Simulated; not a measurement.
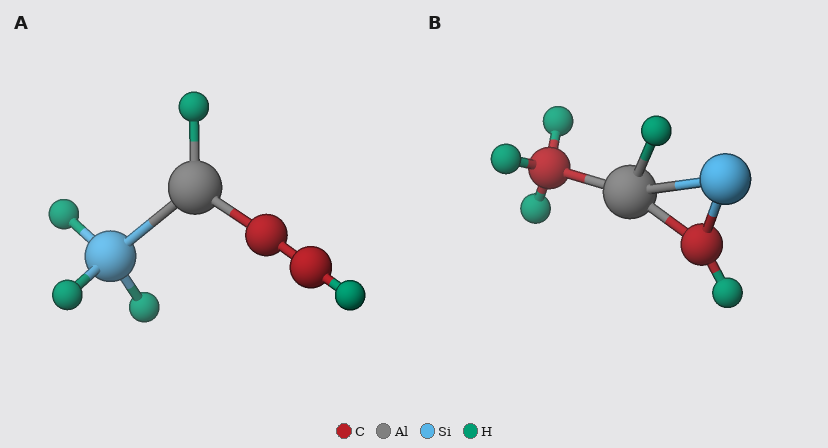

2 stationary structures of one formula. Geometries: PBE0-D4/def2-TZVP. Electronic energies: B3LYP-D4/def2-TZVPP, without zero-point energy. No frequency run is at hand to confirm each as a minimum. Each is one conformer, not always the lowest.

> Which is lowest in energy, and by how much?

B is lowest; A lies 12.5 kcal/mol above it.

Give E(B) − E(A) in kcal/mol at these levels too: PBE0-D4/def2-TZVPP; ωB97M-V/def2-TZVPP; PBE0-D4/def2-TZVP; RHF-CCSD(T) (frozen core)/def2-TZVPP; B3LYP-D4/def2-TZVPP; r2SCAN-D4/def2-TZVPP; PBE-D4/def2-TZVPP.

| level | E(B) − E(A) (kcal/mol) |
| --- | --- |
| PBE0-D4/def2-TZVPP | −19.1 |
| ωB97M-V/def2-TZVPP | −17.6 |
| PBE0-D4/def2-TZVP | −18.7 |
| RHF-CCSD(T) (frozen core)/def2-TZVPP | −12.6 |
| B3LYP-D4/def2-TZVPP | −12.5 |
| r2SCAN-D4/def2-TZVPP | −17.2 |
| PBE-D4/def2-TZVPP | −19.9 |

Cost: 14 timed runs behind this (inputs of 9 atoms) took 2.4 s to 2.7 min of wall time each (median 5.2 s), on 2 threads of Arm Neoverse V2. The hosts were shared, and the program was a development build.
